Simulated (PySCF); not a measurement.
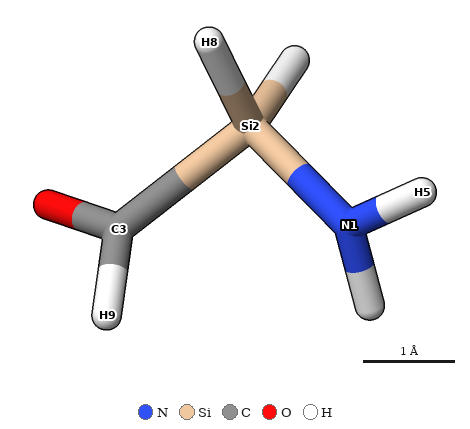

**Figure 1.** The structure as given in the input (stick view, seen at a tilt; atoms are numbered from 1 in the order of the input).

# NMR shielding calculation, with input and output: CH₅NOSi

The run: NMR shielding calculation of CH₅NOSi. Method and program: GIAO PBE0/pcSseg-1 NMR shielding, non-relativistic, gas phase (PySCF 2.14.0).

The geometry comes from this level: GFN2-xTB. It belongs to a series of runs on one base structure; here: PBE0/pcSseg-1; level_shift 0.1. Figures and captions count atoms from 1; the log counts them from 0 in places.

## The input
```
{"job": {"kind": "nmr", "xc": "PBE0", "basis": "pcSseg-1", "pop": true, "scf": {"level_shift": 0.1}}, "charge": 0, "multiplicity": 1}
N     -1.278499    -0.453185    -0.524507
Si    -0.073092     0.693066    -0.085543
C      1.384366    -0.409706     0.487338
O      2.270099    -0.041187     1.215962
H     -2.119866    -0.134445    -0.977051
H     -1.492541    -1.225542     0.087186
H     -0.380546     1.639504     0.991199
H      0.292127     1.390336    -1.316949
H      1.411515    -1.452847     0.097185
```

The first line tells a small driver script what to run in PySCF; the rest is the geometry in Å.

Launched with:
```bash
OMP_NUM_THREADS=1 python <driver script> task.json out
```

## What the program printed
```
final grid: 72200 points
cycle   1  E = -460.0921706076  dE =  3.921e-01  |g| = 8.149e-01  |ddm| = 2.617e+00
cycle   2  E = -459.8797423652  dE =  2.124e-01  |g| = 1.372e+00  |ddm| = 1.309e+00
cycle   3  E = -460.2222756107  dE = -3.425e-01  |g| = 1.919e-01  |ddm| = 6.880e-01
cycle   4  E = -460.2298434871  dE = -7.568e-03  |g| = 5.247e-02  |ddm| = 1.616e-01
cycle   5  E = -460.2304040933  dE = -5.606e-04  |g| = 6.825e-03  |ddm| = 4.208e-02
cycle   6  E = -460.2304115308  dE = -7.438e-06  |g| = 4.115e-03  |ddm| = 7.043e-03
cycle   7  E = -460.2304146327  dE = -3.102e-06  |g| = 1.355e-03  |ddm| = 2.330e-03
cycle   8  E = -460.2304149733  dE = -3.406e-07  |g| = 1.658e-04  |ddm| = 8.455e-04
cycle   9  E = -460.2304149796  dE = -6.356e-09  |g| = 2.128e-05  |ddm| = 1.767e-04
cycle  10  E = -460.2304149799  dE = -2.491e-10  |g| = 5.223e-06  |ddm| = 5.438e-05
level shift removed, Fock matrix diagonalised once more
converged SCF energy = -460.2304149799

GIAO shielding tensors (ppm)
atom      isotropic    diamagn.    paramagn.     s11        s22        s33       span
  0 N      264.981     317.368     -52.388    237.644    260.915    296.384     58.740
  1 Si     408.089     879.636    -471.547    344.247    407.722    472.298    128.051
  2 C      -64.792     253.409    -318.201   -186.857    -90.109     82.588    269.445
  3 O     -654.232     397.304   -1051.536  -1790.556   -575.094    402.953   2193.508
  4 H       31.232      30.043       1.189     24.113     27.312     42.269     18.156
  5 H       31.087      31.362      -0.275     24.520     26.055     42.687     18.167
  6 H       27.135      29.065      -1.930     23.423     25.497     32.486      9.062
  7 H       27.026      28.966      -1.941     23.240     26.147     31.689      8.449
  8 H       19.247      29.110      -9.864     13.282     20.575     23.883     10.600
```

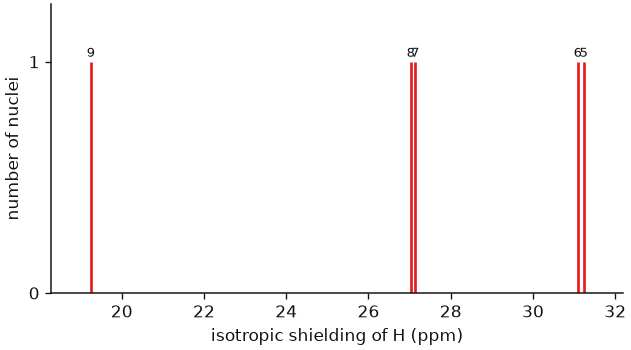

**Figure 2.** Isotropic shieldings of the hydrogen nuclei in this fixed geometry, labelled by atom number; shielding grows to the right, so chemical shift grows to the left. The least shielded is H9 (19.2 ppm), the most shielded H5 (31.2 ppm).

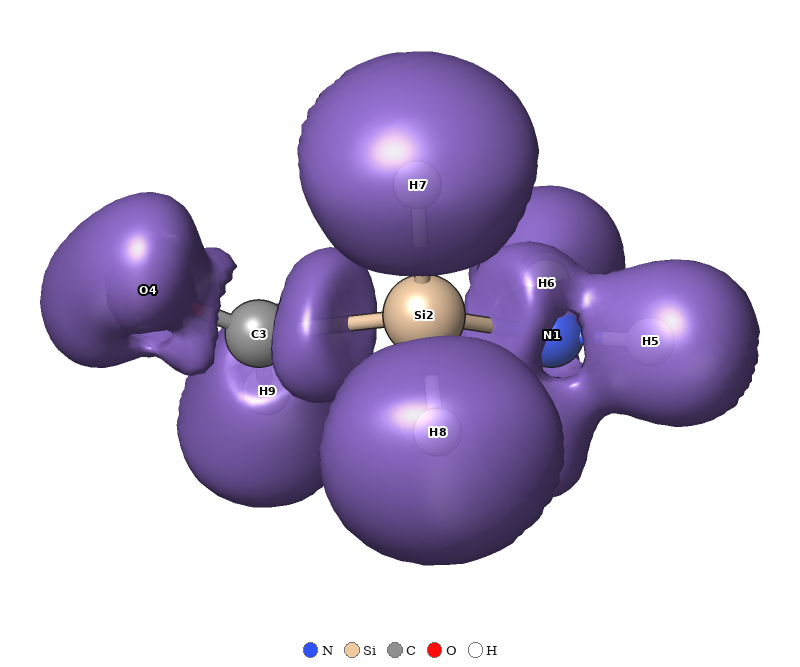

**Figure 3.** Isosurface of the ELF at 0.75 (purple), seen from the side. Core shells and regions of very low density are left out. Profiles from the grid: C–O (1.20 Å): the ELF peaks at about 0.85 between the atoms (a double or triple bond).

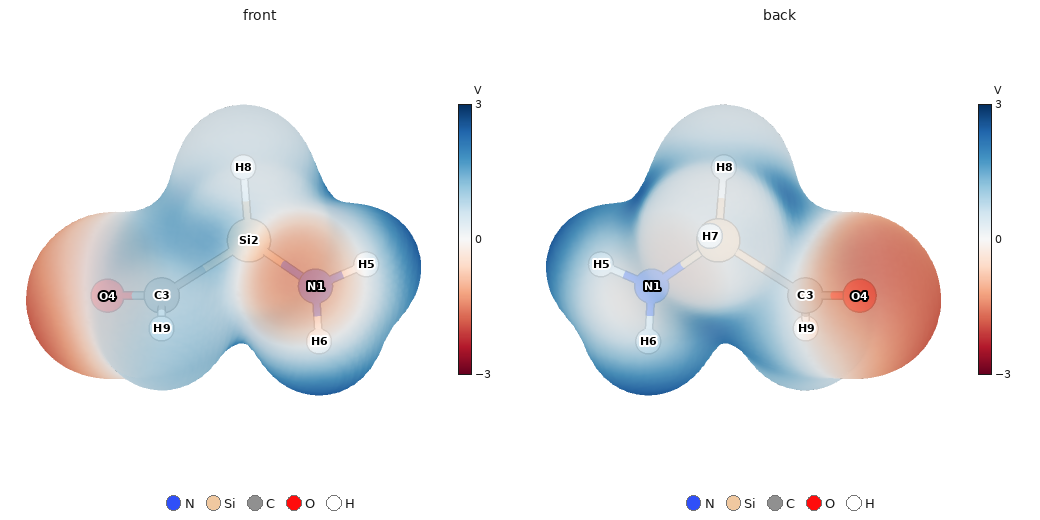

**Figure 4.** The electrostatic potential painted on the density surface at 0.004 e/bohr³, seen at a tilt and from behind; the colour scale runs from red (negative) to blue (positive). Its dipole moment is 3.37 D.

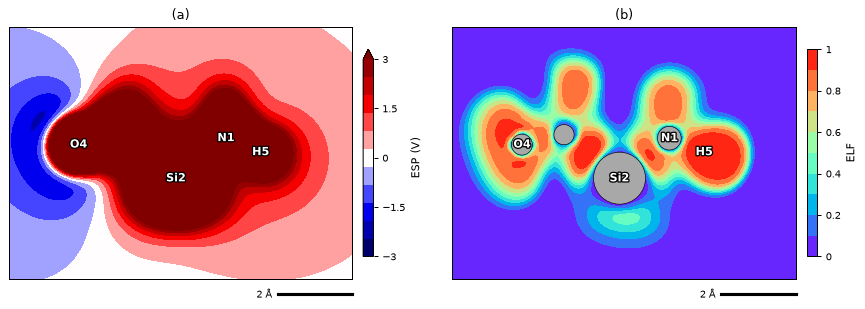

**Figure 5.** (a) electrostatic potential; (b) electron localisation function on the plane of atoms Si2, N1 and H5. Grey discs, where drawn, cover atomic cores. Atoms in the plane: N, Si, O and H. Si–N (1.72 Å): the ELF peaks at about 0.90 between the atoms (a shared but strongly polarised pair). N–H (1.01 Å): the ELF climbs to about 1 towards the hydrogen, as it does in any bond to H (a covalent bond by its length).

## Summary

```tsv
quantity	value
outcome	converged
total energy	−460.230415 hartree
HOMO	−6.86 eV
LUMO	−1.44 eV
dipole moment	3.37 D
isotropic shielding, N	265.0 ppm
isotropic shielding, Si	408.1 ppm
isotropic shielding, C	−64.8 ppm
isotropic shielding, O	−654.2 ppm
isotropic shielding, H	19.2 to 31.2 ppm
hardware	1 CPU thread, shared host
wall time	9.3 s
peak memory	0.46 GiB
```

## Notes

Settings chosen away from the usual ones: PBE0/pcSseg-1; level_shift 0.1.

Hardware used: one thread of Intel Xeon Platinum 8488C. The machine was shared with other jobs.
